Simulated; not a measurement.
# RuC4: from a guess to a relaxed structure

Aim: relax a trial structure of RuC4 and see where it ends.

Method: DFT PBE, scalar-relativistic, plane waves, PAW.

## Step 1: The system as given

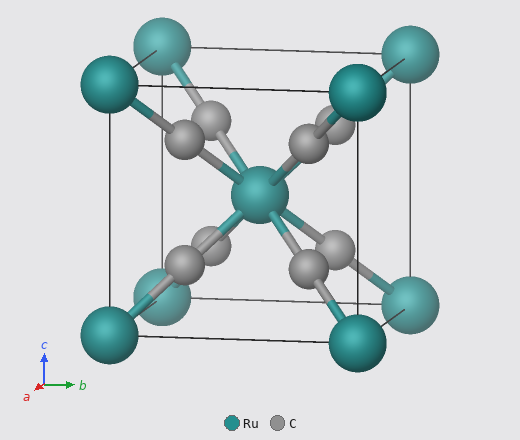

The starting structure, seen slightly off an axis (ruthenium teal, carbon grey). Atoms on the faces are drawn again on the opposite ones. The cell drawn here is the conventional one.

Structure file:

```
Ru C
1.0
    -2.62263    2.62263    2.62263
     2.62263   -2.62263    2.62263
     2.62263    2.62263   -2.62263
Ru C
1 4
Direct
  0.00000 0.00000 0.00000
  0.50000 0.50000 0.50000
  0.00000 0.00000 0.50000
  0.00000 0.50000 0.00000
  0.50000 0.00000 0.00000
```

A structure generator made this guess: random cell by space group and Wyckoff sites (Im-3m, No. 229). Its size is a rough estimate.

## Step 2: Probe: one point on a coarse mesh

Input file input.yaml:

```yaml
crystal:
  lattice:
    - [-2.62262769, 2.62262769, 2.62262769]
    - [2.62262769, -2.62262769, 2.62262769]
    - [2.62262769, 2.62262769, -2.62262769]
  atoms:
    - { symbol: Ru, position: [0.0, 0.0, 0.0] }
    - { symbol: C, position: [0.5, 0.5, 0.5] }
    - { symbol: C, position: [0.0, 0.0, 0.5] }
    - { symbol: C, position: [0.0, 0.5, 0.0] }
    - { symbol: C, position: [0.5, 0.0, 0.0] }
basis:
  ecutwfc: 420
kpoints:
  mp_grid: { grid: [6, 6, 6] }
hamiltonian:
  xc: pbe
scf:
  occupations: { method: gaussian, width: 0.1 }
  lower_state_search: "off"
output:
  forces: true
  stress: true
  eigenvalues: true
```

Launch:

```sh
$ dft run input.yaml --threads 1 --pin off --max-ram 2560MiB --backend cpu --events-out ev --progress --plain --runs-dir out
```

What it wrote (excerpt; [...] marks lines left out):

```text
Warning: RAYON_NUM_THREADS=1 ignored (pool sized by the plan → 1); use --threads N
[...]
Pseudopotentials: kind: paw
Pseudopotential: Ru, paw, valence charge 16, recommended cutoff 420 eV (normal), Ru.paw
Pseudopotential: C, paw, valence charge 4, recommended cutoff 420 eV (normal), C.paw
Functional definition: PBE
[...]
Crystal: 5 atoms, lattice volume = 72.156 Å³
Basis set: ecut = 420 eV, 1433 PW (Γ), exchange–correlation on 64×64×64 points (8 copies of the dense FFT grid, shifted against one another)
Bands: 21, of which v1, the nominal top of the filled ones, is band 16 counted from 1 (15 counted from 0)
Symmetry: 48 space group operations
Space group: Im-3m (ITA 229), of the structure as read, at distance tolerance 4.2e-5 Å
[...]
--- Forces (eV/Å), atoms counted from 1 ---
  atom   1  Ru    -0.00000000     0.00000000    -0.00000000
  atom   2  C      0.00000000    -0.00000000     0.00000000
  atom   3  C      0.00000000    -0.00000000    -0.00000000
  atom   4  C      0.00000000    -0.00000000     0.00000000
  atom   5  C      0.00000000    -0.00000000    -0.00000000
[...]
--- Stress (GPa, compression-positive) ---
      -32.466478       0.000000      -0.000000
        0.000000     -32.466478       0.000000
        0.000000       0.000000     -32.466478
  P = ⅓ Tr σ = -32.4665 GPa (-324.665 kbar)
--- Band table (eV; the first three rows and the last of 16) ---
  k-point 0: bands = ["-67.5917", "-37.5070", "-37.5070", "-37.5070", "-6.0385", "-2.4350", "-2.4350", "-2.4350", "3.4573", "3.4573", "3.4573", "4.0383", "4.0383", "4.1851", "4.1851", "4.1851", "6.3189", "6.3189", "6.3189", "8.5016", "8.5016"]
[...]
```

It took 3.5 s on 1 thread of Intel Xeon at 2.50GHz (Skylake/Cascade Lake), shared host; peak memory 0.35 GiB.

Read-out: pressure -32.5 GPa, largest force 0.00 eV/Å, gap on this mesh none (metal). A guess like this is first relaxed loosely on the coarse mesh.

(Continued in part 2 of 3.)
